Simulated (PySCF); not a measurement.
## Electronic structure of C5H8BrGa (SMILES CCC#C[CH2][GaH][Br]) in real space

Input

```
{"job": {"kind": "uv", "xc": "B3LYP", "basis": "def2-SVPD", "nstates": 8, "ntriplets": 3}, "charge": 0, "multiplicity": 1}
C     -2.607692    -0.382991     0.687447
C     -1.574535    -0.974405    -0.272136
C     -0.384598    -0.148699    -0.337354
C      0.544611     0.612938    -0.403711
C      1.734881     1.429804    -0.434605
Ga     3.194984     0.300249     0.499691
Br     2.617784    -1.748713     1.342002
H     -2.188240    -0.295344     1.687046
H     -3.484337    -1.024706     0.734164
H     -2.916379     0.605803     0.354470
H     -2.001956    -1.062264    -1.275610
H     -1.283739    -1.973012     0.065310
H      2.032977     1.664808    -1.463173
H      1.581179     2.371871     0.105079
H      4.730649     0.632652     0.747020
```

Command:

```sh
OMP_NUM_THREADS=1 python probes_run.py task.json out
```

Geometry: GFN2-xTB.

These are results of B3LYP/def2-SVPD, SCF density, gas phase (PySCF), not measurements.

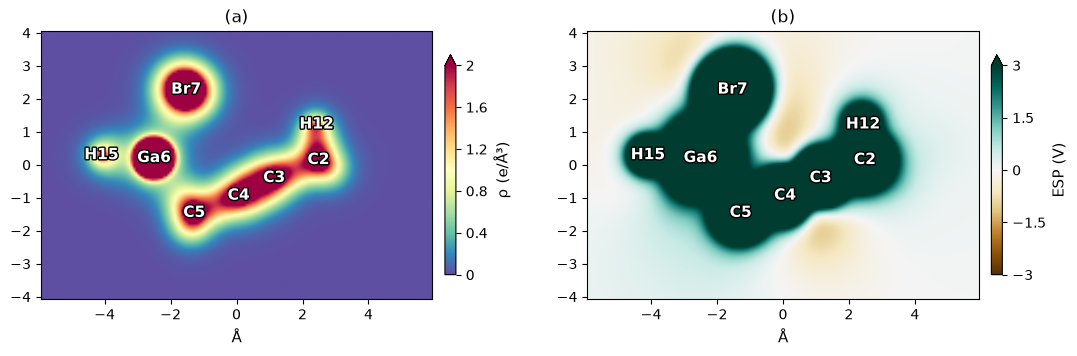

Figure 1. (a) total electron density; (b) electrostatic potential on the plane of atoms C4, C5 and Ga6.

Read the bonding off the picture.

The plane passes through C, Ga, Br and H nuclei.
C–C (1.20 Å): the density is about 2.7 e/Å³ at the midpoint.
C–Ga (2.07 Å): ρ is about 0.67 e/Å³ halfway.
Ga–Br (2.29 Å): the density is about 0.63 e/Å³ at the midpoint.
C–H (1.09 Å): ρ at the midpoint is about 2 e/Å³.
Ga–H (1.59 Å): the density is about 0.91 e/Å³ at the midpoint.
In this plane, outside the dense part of the molecule, the potential is most negative (−1.0 V) near C3.

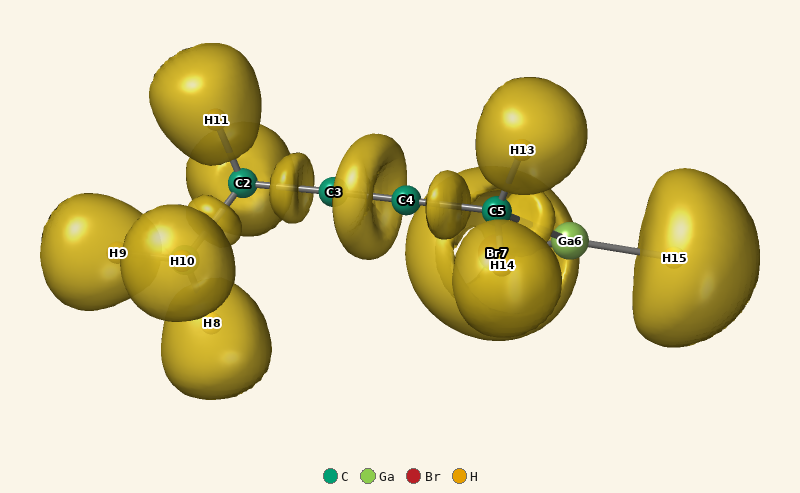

Figure 2. Isosurface of the electron localisation function at 0.8 (yellow), seen from one side. Core shells and regions of very low density are left out.

Identify the bonds, lone pairs and shells in this picture.

The surface consists of four regions between bonded C–C atoms (shared pairs), eight regions around hydrogen nuclei, one lobe of the valence shell of C pointing towards Ga (polar bonds) and one ring or bowl of non-bonding electrons around Br. Profiles from the grid: C–C (1.20 Å): the ELF peaks at about 0.80 between the atoms; a multiple bond. C–Ga (2.07 Å): the ELF peaks at about 0.90 in the valence shell of C, 0.8 Å from its nucleus, and is about 0.65 at the midpoint.

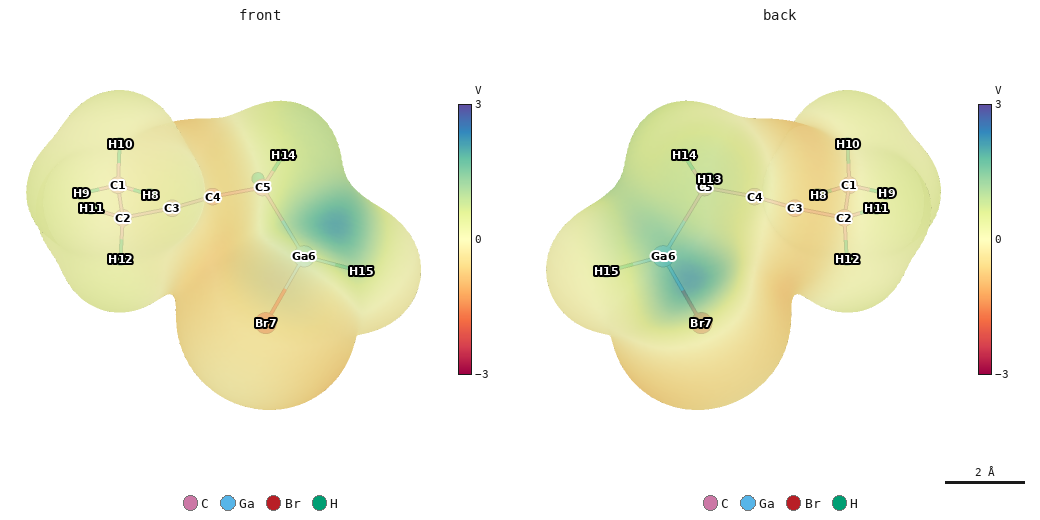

Figure 3. The electrostatic potential painted on the density surface at 0.001 e/bohr³, seen from the front and from behind; red is negative and blue positive.

Describe the electrostatic potential map.

The most negative region (about −0.7 V) lies over C3, C4 and Br7, the most positive (about +2.0 V) over Ga6.

The TDDFT B3LYP/def2-SVPD run behind this (15 atoms in its input) needed 2.1 min (wall time) on one thread of Arm Neoverse N1, with a peak memory of 0.98 GiB. The host was shared with other jobs, which can slow a run.
